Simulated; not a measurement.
**CH8BNOSSi2: molecular dynamics**

The plan is to follow the molecule's vibrations and see whether its bonds hold. The start is relaxed first. Runs: 93 steps of 0.25 fs at constant energy (fourth-order Milne integrator), with velocities drawn for 300 K; 100 steps of 0.5 fs under a Langevin thermostat at 700 K; 100 steps of 0.5 fs under a Langevin thermostat at 700 K. SMILES of the start: BS[Si](O)([SiH3])N=C.

Method: RKS r2SCAN/STO-3G.

## (1) Starting point

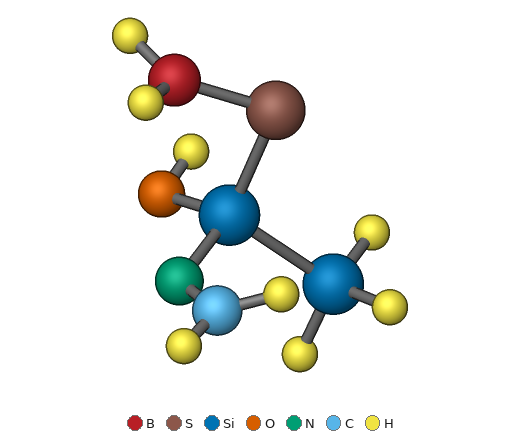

The starting structure, seen from a free direction (boron red, sulfur brown, silicon blue, oxygen orange, nitrogen teal, carbon blue, hydrogen yellow).

Structure file:

```xyz
15

B    -2.4507    1.0975   -0.5101
S    -1.7369   -0.5628   -0.7644
Si   -0.0814   -0.1014    0.4797
O    -0.5188    0.3034    2.0695
Si    1.2872   -1.8993    0.5859
N     0.8576    1.2896   -0.1824
C     1.3793    1.2475   -1.3615
H    -2.1771    2.0429   -1.2595
H    -3.2404    1.3495    0.4165
H    -1.1336   -0.4850    2.3778
H     1.7426   -2.2314   -0.7274
H     0.5537   -3.0163    1.1825
H     2.3900   -1.5611    1.4468
H     1.8720    2.1162   -1.7219
H     1.2347    0.3599   -2.0022
```

## (2) Preparing the start

Input file input.yaml:

```yaml
crystal:
  periodic: [false, false, false]
  atoms:
    - { symbol: B, position_ang: [-2.4507, 1.0975, -0.5101] }
    - { symbol: S, position_ang: [-1.7369, -0.5628, -0.7644] }
    - { symbol: Si, position_ang: [-0.0814, -0.1014, 0.4797] }
    - { symbol: O, position_ang: [-0.5188, 0.3034, 2.0695] }
    - { symbol: Si, position_ang: [1.2872, -1.8993, 0.5859] }
    - { symbol: "N", position_ang: [0.8576, 1.2896, -0.1824] }
    - { symbol: C, position_ang: [1.3793, 1.2475, -1.3615] }
    - { symbol: H, position_ang: [-2.1771, 2.0429, -1.2595] }
    - { symbol: H, position_ang: [-3.2404, 1.3495, 0.4165] }
    - { symbol: H, position_ang: [-1.1336, -0.485, 2.3778] }
    - { symbol: H, position_ang: [1.7426, -2.2314, -0.7274] }
    - { symbol: H, position_ang: [0.5537, -3.0163, 1.1825] }
    - { symbol: H, position_ang: [2.39, -1.5611, 1.4468] }
    - { symbol: H, position_ang: [1.872, 2.1162, -1.7219] }
    - { symbol: H, position_ang: [1.2347, 0.3599, -2.0022] }
basis:
  gaussian: { orbitals: STO-3G }
hamiltonian:
  xc: r2scan
relax:
  f_tol: 0.02
  max_steps: 40
output:
  orbitals: {}
```

Launch:

```console
$ dft run input.yaml --threads 1 --pin off --max-ram 2048MiB --backend cpu --events-out ev --progress --plain --runs-dir out
```

Output (excerpt; [...] marks lines left out):

```text
Warning: RAYON_NUM_THREADS=1 ignored (pool sized by the plan → 1); use --threads N
[...]
Functional definition: r2SCAN
[...]
760 factors; integrals over basis functions are off by at most 1.2e-5 eV
[...]
mean field -31595.21818652 eV, -1161.1028523465 hartree, gradient 6.9e-5 eV, S^2 0.000000; 0 other end points of the search recorded, 0 dependent functions left out
[...]
reference -31595.21819471 eV, -1161.1028526477 hartree; 39, 39 occupied and 16, 16 virtual orbitals, 760 factors
relax step   1: F+E_penalty+E_count = -31595.21818652 eV  Δ(F+E_penalty+E_count) = +0.000e0 eV  max|allowed force component| = 2.102e0 eV/Å  Δτ_max = 0.0000 Å  (25 SCF iters, accepted)
[...]
relax step  14: F+E_penalty+E_count = -31596.69362135 eV  Δ(F+E_penalty+E_count) = -3.317e-2 eV  max|allowed force component| = 2.080e-1 eV/Å  Δτ_max = 0.0693 Å  (29 SCF iters, accepted)
[...]
relax step  15: F+E_penalty+E_count = -31596.70130390 eV  Δ(F+E_penalty+E_count) = -7.683e-3 eV  max|allowed force component| = 1.757e-1 eV/Å  Δτ_max = 0.1000 Å  (27 SCF iters, accepted)
[...]
763 factors; integrals over basis functions are off by at most 2.1e-5 eV
mean field -31596.71153248 eV, -1161.1577317984 hartree, gradient 1.5e-5 eV, S^2 0.000000; 0 other end points of the search recorded, 0 dependent functions left out
[...]
reference -31596.71154071 eV, -1161.1577321006 hartree; 39, 39 occupied and 16, 16 virtual orbitals, 763 factors
```

## (3) More of the same log: start relaxed

The log, continued:

```text
relax step  16: F+E_penalty+E_count = -31596.71153248 eV  Δ(F+E_penalty+E_count) = -1.023e-2 eV  max|allowed force component| = 3.412e-1 eV/Å  Δτ_max = 0.1382 Å  (26 SCF iters, accepted)
these checks for a lower state are left out or cut short: starts, cluster_reference, orbital_swaps, neighbouring_geometries, increment
763 factors; integrals over basis functions are off by at most 2.1e-5 eV
mean field evaluation 128: about -31596.7153 eV, gradient 8.7e-6 eV
mean field -31596.71525005 eV, -1161.1578684164 hartree, gradient 8.7e-6 eV, S^2 0.000000; 0 other end points of the search recorded, 0 dependent functions left out
the calculation of the forces begins
reference -31596.71525827 eV, -1161.1578687186 hartree; 39, 39 occupied and 16, 16 virtual orbitals, 763 factors
relax step  17: F+E_penalty+E_count = -31596.71525005 eV  Δ(F+E_penalty+E_count) = -3.718e-3 eV  max|allowed force component| = 3.707e-1 eV/Å  Δτ_max = 0.0839 Å  (28 SCF iters, accepted)
these checks for a lower state are left out or cut short: starts, cluster_reference, orbital_swaps, neighbouring_geometries, increment
763 factors; integrals over basis functions are off by at most 2.4e-5 eV
mean field -31596.71828168 eV, -1161.1579798268 hartree, gradient 1.1e-5 eV, S^2 0.000000; 0 other end points of the search recorded, 0 dependent functions left out
the calculation of the forces begins
reference -31596.71828990 eV, -1161.1579801288 hartree; 39, 39 occupied and 16, 16 virtual orbitals, 763 factors
relax step  18: F+E_penalty+E_count = -31596.71828168 eV  Δ(F+E_penalty+E_count) = -3.032e-3 eV  max|allowed force component| = 3.379e-1 eV/Å  Δτ_max = 0.0957 Å  (27 SCF iters, accepted)
these checks for a lower state are left out or cut short: starts, cluster_reference, orbital_swaps, neighbouring_geometries, increment
763 factors; integrals over basis functions are off by at most 2.9e-5 eV
mean field -31596.72095656 eV, -1161.1580781268 hartree, gradient 8.5e-6 eV, S^2 0.000000; 0 other end points of the search recorded, 0 dependent functions left out
the calculation of the forces begins
reference -31596.72096476 eV, -1161.1580784284 hartree; 39, 39 occupied and 16, 16 virtual orbitals, 763 factors
relax step  19: F+E_penalty+E_count = -31596.72095656 eV  Δ(F+E_penalty+E_count) = -2.675e-3 eV  max|allowed force component| = 2.063e-1 eV/Å  Δτ_max = 0.0644 Å  (29 SCF iters, accepted)
these checks for a lower state are left out or cut short: starts, cluster_reference, orbital_swaps, neighbouring_geometries, increment
763 factors; integrals over basis functions are off by at most 3.5e-5 eV
mean field -31596.72360661 eV, -1161.1581755143 hartree, gradient 1.0e-5 eV, S^2 0.000000; 0 other end points of the search recorded, 0 dependent functions left out
the calculation of the forces begins
reference -31596.72361482 eV, -1161.1581758163 hartree; 39, 39 occupied and 16, 16 virtual orbitals, 763 factors
relax step  20: F+E_penalty+E_count = -31596.72360661 eV  Δ(F+E_penalty+E_count) = -2.650e-3 eV  max|allowed force component| = 9.199e-2 eV/Å  Δτ_max = 0.0679 Å  (28 SCF iters, accepted)
these checks for a lower state are left out or cut short: starts, cluster_reference, orbital_swaps, neighbouring_geometries, increment
763 factors; integrals over basis functions are off by at most 4.5e-5 eV
mean field -31596.71505840 eV, -1161.1578613737 hartree, gradient 1.0e-5 eV, S^2 0.000000; 0 other end points of the search recorded, 0 dependent functions left out
the calculation of the forces begins
reference -31596.71506661 eV, -1161.1578616754 hartree; 39, 39 occupied and 16, 16 virtual orbitals, 763 factors
relax step  21: F+E_penalty+E_count = -31596.71505840 eV  Δ(F+E_penalty+E_count) = +8.548e-3 eV  max|allowed force component| = 2.673e-1 eV/Å  Δτ_max = 0.1147 Å  (29 SCF iters, rejected (line search))
these checks for a lower state are left out or cut short: starts, cluster_reference, orbital_swaps, neighbouring_geometries, increment
763 factors; integrals over basis functions are off by at most 4.5e-5 eV
mean field evaluation 160: about -31596.7253 eV, gradient 1.6e-1 eV
mean field -31596.72543218 eV, -1161.1582426028 hartree, gradient 8.3e-6 eV, S^2 0.000000; 0 other end points of the search recorded, 0 dependent functions left out
the calculation of the forces begins
reference -31596.72544038 eV, -1161.1582429043 hartree; 39, 39 occupied and 16, 16 virtual orbitals, 763 factors
relax step  22: F+E_penalty+E_count = -31596.72543218 eV  Δ(F+E_penalty+E_count) = -1.826e-3 eV  max|allowed force component| = 8.412e-2 eV/Å  Δτ_max = 0.0553 Å  (29 SCF iters, accepted)
these checks for a lower state are left out or cut short: starts, cluster_reference, orbital_swaps, neighbouring_geometries, increment
763 factors; integrals over basis functions are off by at most 5.3e-5 eV
mean field -31596.72592574 eV, -1161.1582607408 hartree, gradient 8.2e-6 eV, S^2 0.000000; 0 other end points of the search recorded, 0 dependent functions left out
the calculation of the forces begins
reference -31596.72593394 eV, -1161.1582610422 hartree; 39, 39 occupied and 16, 16 virtual orbitals, 763 factors
relax step  23: F+E_penalty+E_count = -31596.72592574 eV  Δ(F+E_penalty+E_count) = -4.936e-4 eV  max|allowed force component| = 6.404e-2 eV/Å  Δτ_max = 0.0452 Å  (28 SCF iters, accepted)
these checks for a lower state are left out or cut short: starts, cluster_reference, orbital_swaps, neighbouring_geometries, increment
764 factors; integrals over basis functions are off by at most 2.2e-5 eV
mean field -31596.72611548 eV, -1161.1582677138 hartree, gradient 8.3e-6 eV, S^2 0.000000; 0 other end points of the search recorded, 0 dependent functions left out
the calculation of the forces begins
reference -31596.72612368 eV, -1161.1582680149 hartree; 39, 39 occupied and 16, 16 virtual orbitals, 764 factors
relax step  24: F+E_penalty+E_count = -31596.72611548 eV  Δ(F+E_penalty+E_count) = -1.897e-4 eV  max|allowed force component| = 8.712e-2 eV/Å  Δτ_max = 0.0604 Å  (29 SCF iters, accepted)
these checks for a lower state are left out or cut short: starts, cluster_reference, orbital_swaps, neighbouring_geometries, increment
764 factors; integrals over basis functions are off by at most 2.2e-5 eV
mean field -31596.72660375 eV, -1161.1582856572 hartree, gradient 8.0e-6 eV, S^2 0.000000; 0 other end points of the search recorded, 0 dependent functions left out
the calculation of the forces begins
reference -31596.72661194 eV, -1161.1582859583 hartree; 39, 39 occupied and 16, 16 virtual orbitals, 764 factors
relax step  25: F+E_penalty+E_count = -31596.72660375 eV  Δ(F+E_penalty+E_count) = -4.883e-4 eV  max|allowed force component| = 3.130e-2 eV/Å  Δτ_max = 0.0108 Å  (30 SCF iters, accepted)
these checks for a lower state are left out or cut short: starts, cluster_reference, orbital_swaps, neighbouring_geometries, increment
764 factors; integrals over basis functions are off by at most 2.2e-5 eV
mean field -31596.72663731 eV, -1161.1582868904 hartree, gradient 8.9e-6 eV, S^2 0.000000; 0 other end points of the search recorded, 0 dependent functions left out
the calculation of the forces begins
reference -31596.72664550 eV, -1161.1582871916 hartree; 39, 39 occupied and 16, 16 virtual orbitals, 764 factors
relax step  26: F+E_penalty+E_count = -31596.72663731 eV  Δ(F+E_penalty+E_count) = -3.356e-5 eV  max|allowed force component| = 2.884e-2 eV/Å  Δτ_max = 0.0019 Å  (22 SCF iters, accepted)
these checks for a lower state are left out or cut short: starts, cluster_reference, orbital_swaps, neighbouring_geometries, increment
764 factors; integrals over basis functions are off by at most 2.3e-5 eV
mean field evaluation 192: about -31596.8465 eV, gradient 7.4e-1 eV
mean field -31596.72609203 eV, -1161.1582668521 hartree, gradient 7.9e-6 eV, S^2 0.000000; 0 other end points of the search recorded, 0 dependent functions left out
the calculation of the forces begins
reference -31596.72610023 eV, -1161.1582671531 hartree; 39, 39 occupied and 16, 16 virtual orbitals, 764 factors
relax step  27: F+E_penalty+E_count = -31596.72609203 eV  Δ(F+E_penalty+E_count) = +5.453e-4 eV  max|allowed force component| = 9.208e-2 eV/Å  Δτ_max = 0.0174 Å  (30 SCF iters, rejected (line search))
these checks for a lower state are left out or cut short: starts, cluster_reference, orbital_swaps, neighbouring_geometries, increment
764 factors; integrals over basis functions are off by at most 2.3e-5 eV
mean field -31596.72681806 eV, -1161.1582935332 hartree, gradient 2.2e-5 eV, S^2 0.000000; 0 other end points of the search recorded, 0 dependent functions left out
the calculation of the forces begins
reference -31596.72682626 eV, -1161.1582938342 hartree; 39, 39 occupied and 16, 16 virtual orbitals, 764 factors
relax step  28: F+E_penalty+E_count = -31596.72681806 eV  Δ(F+E_penalty+E_count) = -1.808e-4 eV  max|allowed force component| = 1.653e-2 eV/Å  Δτ_max = 0.0087 Å  (23 SCF iters, accepted)
764 factors; integrals over basis functions are off by at most 2.3e-5 eV
mean field -31596.72681806 eV, -1161.1582935332 hartree, gradient 2.2e-5 eV, S^2 0.000000; 1 other end points of the search recorded, 0 dependent functions left out
the calculation of the forces begins
reference -31596.72682626 eV, -1161.1582938342 hartree; 39, 39 occupied and 16, 16 virtual orbitals, 764 factors
Total energy: -31596.72682626 eV, -1161.1582938342 hartree
Atom 0 at    -2.324353     1.022382    -0.794009 Å, force     0.001991    -0.012612     0.016527 eV/Å
Atom 1 at    -1.490428    -0.491865    -0.941011 Å, force    -0.003318     0.010621     0.010705 eV/Å
Atom 2 at     0.137111    -0.220100     0.504395 Å, force    -0.005884     0.001859    -0.003502 eV/Å
Atom 3 at    -0.459724     0.445299     1.966049 Å, force     0.006313     0.012578    -0.008405 eV/Å
Atom 4 at     1.258191    -2.190409     0.711456 Å, force     0.002626    -0.005654    -0.002475 eV/Å
Atom 5 at     1.328007     1.069290     0.017699 Å, force    -0.004309     0.003877    -0.005631 eV/Å
Atom 6 at     1.160944     1.620079    -1.149761 Å, force     0.012679    -0.002256     0.000743 eV/Å
Atom 7 at    -3.264500     1.199498    -1.466427 Å, force     0.000290     0.004406    -0.007880 eV/Å
Atom 8 at    -1.985910     1.855290    -0.044701 Å, force     0.001443    -0.003534    -0.010188 eV/Å
Atom 9 at    -1.102858    -0.265784     2.319040 Å, force    -0.006925    -0.010148     0.003724 eV/Å
Atom 10 at     1.627221    -2.698619    -0.591101 Å, force     0.000257     0.001872     0.002529 eV/Å
Atom 11 at     0.416272    -3.173270     1.358100 Å, force     0.000915    -0.000020    -0.002752 eV/Å
Atom 12 at     2.454531    -2.020862     1.504562 Å, force    -0.000637     0.001127    -0.000927 eV/Å
Atom 13 at     1.872160     2.403155    -1.481476 Å, force    -0.003631    -0.001978     0.004007 eV/Å
Atom 14 at     0.351534     1.395115    -1.883515 Å, force    -0.001810    -0.000139     0.003526 eV/Å
Dipole moment:     0.058166    -0.500255     0.033937 e Å
```

It took 2.2 min on 1 thread of Intel Xeon 6975P-C (Granite Rapids), shared host; peak memory 0.26 GiB.

The steps of the relaxation:

```tsv
step	energy from step 1 (eV)	largest force component (eV/Å)
1	0.0000	2.1023
2	-0.2224	1.6433
3	-0.3452	1.6735
4	-0.4259	0.7001
5	-0.4775	0.2732
6	-0.5970	0.6336
7	-0.7770	0.8809
8	-1.0062	0.8603
9	-1.1978	0.7216
10	-1.3380	0.5814
11	-1.3703	0.7577
12	-1.4423	0.6008
13x	-1.3972	0.8170
14	-1.4754	0.2080
15	-1.4831	0.1757
16	-1.4933	0.3412
17	-1.4971	0.3707
18	-1.5001	0.3379
19	-1.5028	0.2063
20	-1.5054	0.0920
21x	-1.4969	0.2673
22	-1.5072	0.0841
23	-1.5077	0.0640
24	-1.5079	0.0871
25	-1.5084	0.0313
26	-1.5085	0.0288
27x	-1.5079	0.0921
28	-1.5086	0.0165
```

Step 1 is the start. 3 steps were tried and not accepted (marked x).

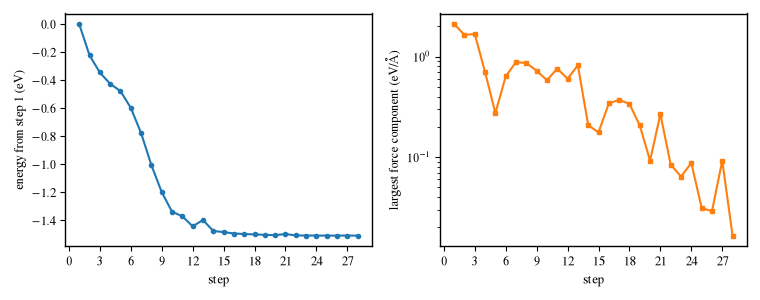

How energy and force went from step to step.

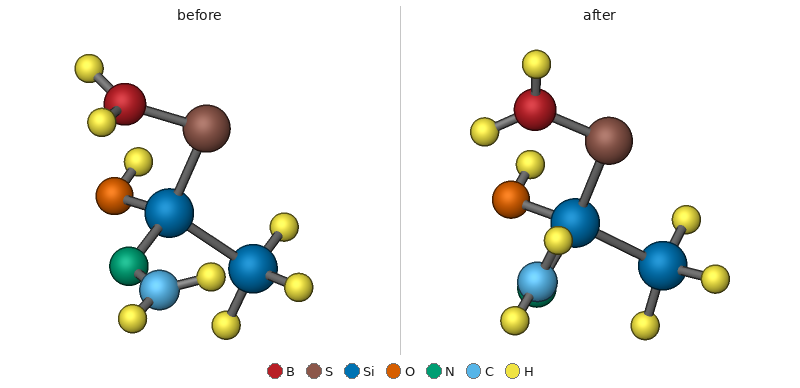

The structure before (left) and after (right), drawn at the same scale.

After: Bond lengths: B1–S2 1.735 Å, S2–Si3 2.194 Å, Si3–O4 1.713 Å, Si3–Si5 2.276 Å, Si3–N6 1.821 Å, N6–C7 1.302 Å, B1–H8 1.169 Å, B1–H9 1.170 Å, O4–H10 1.022 Å, Si5–H11 1.446 Å, Si5–H12 1.447 Å, Si5–H13 1.445 Å, C7–H14 1.109 Å, C7–H15 1.115 Å. Angles (14 of 21 angles, heavy atoms first): B1–S2–Si3 101.1°, S2–Si3–O4 110.6°, S2–Si3–Si5 108.5°, S2–Si3–N6 113.4°, O4–Si3–Si5 115.5°, O4–Si3–N6 100.4°, Si5–Si3–N6 108.4°, Si3–N6–C7 117.1°, S2–B1–H8 118.0°, S2–B1–H9 122.4°, Si3–O4–H10 104.1°, Si3–Si5–H11 110.4°, Si3–Si5–H12 110.0°, Si3–Si5–H13 110.9°.

## (4) Run 1

93 steps of 0.25 fs at constant energy (fourth-order milne integrator), with velocities drawn for 300 K, from the relaxed start. H is given a mass of 10 u.

Input file input.yaml:

```yaml
crystal:
  periodic: [false, false, false]
  atoms:
    - { symbol: B, position_ang: [-2.324353, 1.022382, -0.794009] }
    - { symbol: S, position_ang: [-1.490428, -0.491865, -0.941011] }
    - { symbol: Si, position_ang: [0.137111, -0.2201, 0.504395] }
    - { symbol: O, position_ang: [-0.459724, 0.445299, 1.966049] }
    - { symbol: Si, position_ang: [1.258191, -2.190409, 0.711456] }
    - { symbol: "N", position_ang: [1.328007, 1.06929, 0.017699] }
    - { symbol: C, position_ang: [1.160944, 1.620079, -1.149761] }
    - { symbol: H, position_ang: [-3.2645, 1.199498, -1.466427] }
    - { symbol: H, position_ang: [-1.98591, 1.85529, -0.044701] }
    - { symbol: H, position_ang: [-1.102858, -0.265784, 2.31904] }
    - { symbol: H, position_ang: [1.627221, -2.698619, -0.591101] }
    - { symbol: H, position_ang: [0.416272, -3.17327, 1.3581] }
    - { symbol: H, position_ang: [2.454531, -2.020862, 1.504562] }
    - { symbol: H, position_ang: [1.87216, 2.403155, -1.481476] }
    - { symbol: H, position_ang: [0.351534, 1.395115, -1.883515] }
basis:
  gaussian: { orbitals: STO-3G }
hamiltonian:
  xc: r2scan
md:
  timestep: 0.25
  n_steps: 93
  ensemble: nve_milne
  temperature: 300.0
  initial_velocities: maxwell_boltzmann
  seed: 902639
  masses: [{ species: H, mass: 10.0 }]
```

Launch:

```console
$ dft run input.yaml --threads 1 --pin off --max-ram 2048MiB --backend cpu --events-out ev --progress --plain --runs-dir out
```

Output (excerpt; [...] marks lines left out):

```text
Warning: RAYON_NUM_THREADS=1 ignored (pool sized by the plan → 1); use --threads N
[...]
Functional definition: r2SCAN
[...]
760 factors; integrals over basis functions are off by at most 1.3e-5 eV
[...]
mean field -31596.72680960 eV, -1161.1582932223 hartree, gradient 6.1e-5 eV, S^2 0.000000; 0 other end points of the search recorded, 0 dependent functions left out
[...]
md step    33: t =     8.25 fs  T =   169.5 K  F+E_penalty+E_count = -31596.50752709 eV  E_kin = 0.284834 eV  conserved = -31596.22269342 eV  (22 SCF iters)
[...]
md step    44: t =    11.00 fs  T =   155.3 K  F+E_penalty+E_count = -31596.48371019 eV  E_kin = 0.261016 eV  conserved = -31596.22269382 eV  (22 SCF iters)
md step    45: t =    11.25 fs  T =   154.7 K  F+E_penalty+E_count = -31596.48266568 eV  E_kin = 0.259972 eV  conserved = -31596.22269368 eV  (22 SCF iters)
```

## (5) More of the same log: dynamics from the start

The log, continued (excerpt; [...] marks lines left out):

```text
md step    46: t =    11.50 fs  T =   154.1 K  F+E_penalty+E_count = -31596.48169323 eV  E_kin = 0.258999 eV  conserved = -31596.22269379 eV  (27 SCF iters)
[...]
md step    58: t =    14.50 fs  T =   148.2 K  F+E_penalty+E_count = -31596.47169761 eV  E_kin = 0.249004 eV  conserved = -31596.22269397 eV  (23 SCF iters)
[...]
Atom 11 at     0.377796    -3.136338     1.263156 Å, force    -0.563017    -0.694470     0.653911 eV/Å
Atom 12 at     2.450917    -1.983425     1.522061 Å, force    -0.210009    -0.331518    -0.279000 eV/Å
Atom 13 at     1.942572     2.329348    -1.525604 Å, force    -0.180792     0.334498    -0.063538 eV/Å
Atom 14 at     0.334619     1.387868    -1.845693 Å, force     0.165639     0.207883    -0.177118 eV/Å
Dipole moment:     0.180743    -0.551492     0.056645 e Å
```

Wall time 5.9 min (1 thread of Intel Xeon 6975P-C (Granite Rapids), shared host); peak memory 0.17 GiB.

## (6) Frames and traces

The trajectory, every 4 steps (energies from step 0):

```tsv
time (fs)	T (K)	potential energy change (meV/atom)	total energy change (meV/atom)
0.0	300	0.0	0.00
1.0	296	0.5	0.00
2.0	284	1.8	0.00
3.0	265	3.9	0.00
4.0	243	6.4	0.00
5.0	221	8.9	0.00
6.0	201	11.1	0.00
7.0	184	13.0	0.00
8.0	172	14.3	0.00
9.0	164	15.3	0.00
10.0	159	15.8	0.00
11.0	155	16.2	0.00
12.0	153	16.5	0.00
13.0	151	16.7	0.00
14.0	149	16.9	0.00
15.0	147	17.1	0.00
16.0	146	17.2	0.00
17.0	146	17.3	0.00
18.0	146	17.3	0.00
19.0	146	17.3	0.00
20.0	146	17.3	0.00
21.0	145	17.4	0.00
22.0	142	17.6	0.00
23.0	140	18.0	0.00
23.2	139	18.0	0.00
```

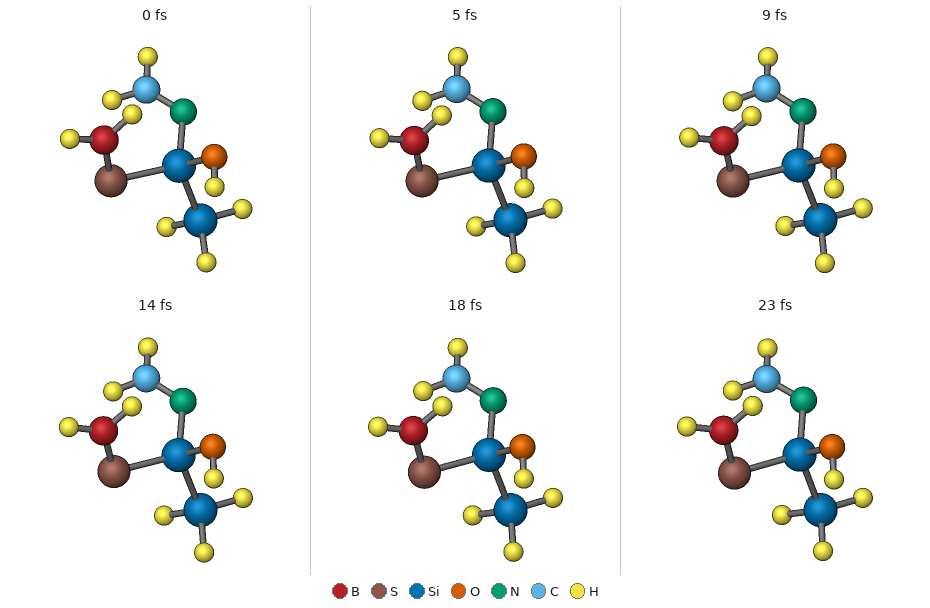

Six frames of the run, seen from a free direction. Sticks join atoms within a bonding distance in each frame.

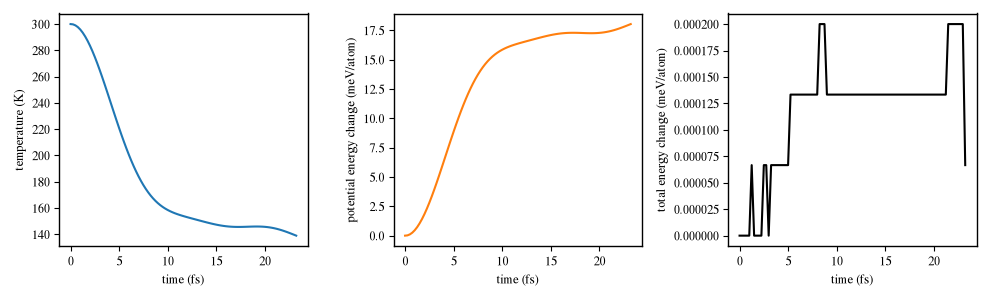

Traces against time; each panel has its own scale.

(Part 1 of 3 ends here.)
